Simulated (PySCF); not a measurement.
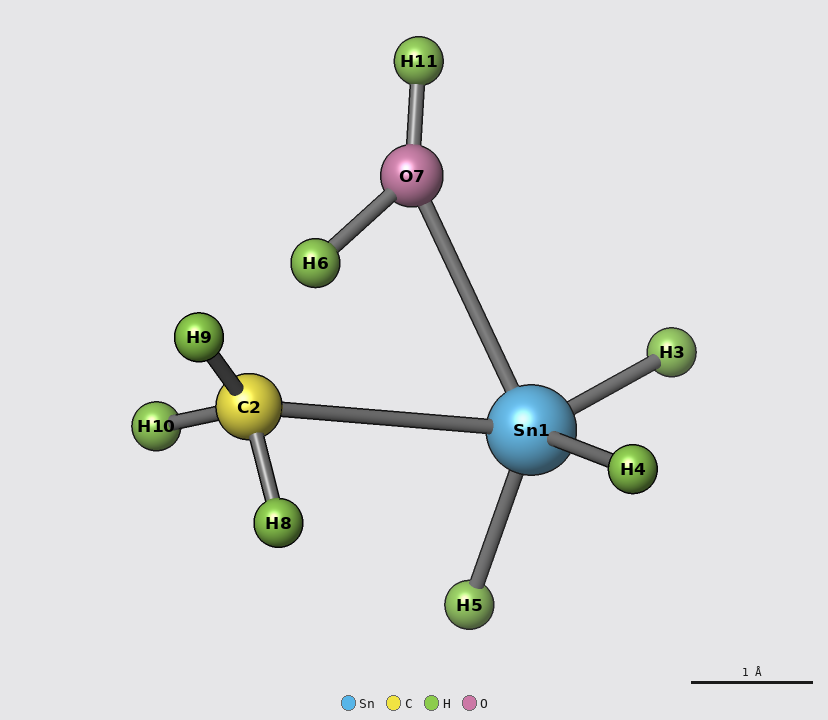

Simulated data, not a measurement (program: PySCF).

Orthographic view with a scale bar. Geometry: start.

Give an XYZ file in the frame of the picture: x to the right, y up, z towards the viewer, origin at the mean of the atomic positions.

```xyz
11
CH8OSn
Sn   1.14  -0.52  -0.47
C   -1.21  -0.32   0.60
H    2.31   0.13  -1.55
H    1.99  -0.84   0.99
H    0.63  -1.97  -1.26
H   -0.65   0.87   0.18
O    0.15   1.60  -0.35
H   -0.96  -1.29   1.03
H   -1.62   0.26   1.42
H   -1.98  -0.48  -0.15
H    0.21   2.56  -0.45
```

Run time: the PBE0-D4/def2-SVP run behind this (11 atoms in its input) took 4.1 min of wall time on 4 threads of Intel Xeon at 2.5 GHz. The host was shared with other jobs.
